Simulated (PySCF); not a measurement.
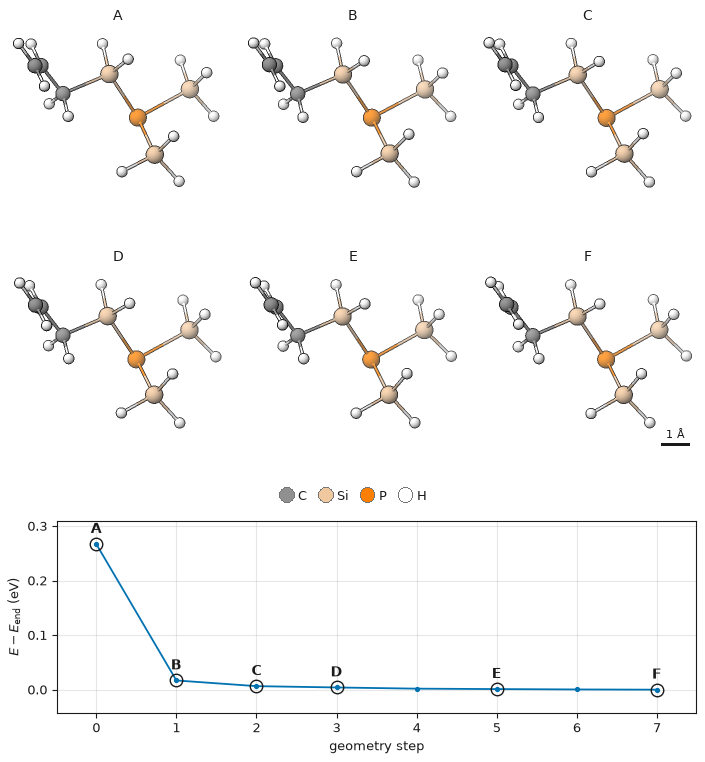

Frames of a relaxation of C3H13PSi3, marked on the history of the run. The picture is a ball-and-stick view, seen at a tilt.

The start comes from GFN2-xTB. Its atoms were then displaced at random by about 0.01 Å.

Theory: PBE0-D3(BJ)/def2-SVP geometry optimisation, gas phase in PySCF. 

Q: Describe the path.

A: The largest move after the best rigid fit is that of an H atom, 0.20 Å. Largest moves by element: H 0.20 Å, P 0.18 Å, C 0.11 Å, Si 0.09 Å. Among the contacts that change: P–Si 2.204 → 2.265 Å, C–Si 1.954 → 1.894 Å, C–H 1.046 → 1.095 Å, H–Si 1.455 → 1.495 Å. Bond angles that change, for instance: Si–P–Si 102.7° → 97.0°, Si–P–Si 102.1° → 96.9°, P–Si–H 116.1° → 112.2°. The energy falls by 0.267 eV in 7 geometry steps. From step 0 to 1: P and H atoms move most (0.11 Å), energy −0.250 eV. From step 1 to 2: an H atom moves most (0.06 Å), energy −0.010 eV. From step 2 to 3: an H atom moves most (0.06 Å), energy −0.002 eV. From step 3 to 5: an H atom moves most (0.05 Å), energy −0.003 eV. From step 5 to 7: an H atom moves most (0.05 Å), energy −0.001 eV.

Cost: the PBE0-D3(BJ)/def2-SVP geometry optimisation behind this (20 atoms in its input) needed 1.7 min (wall time) on one thread of Intel Xeon 6975P-C, with a peak memory of 0.79 GiB. The host was shared with other jobs.
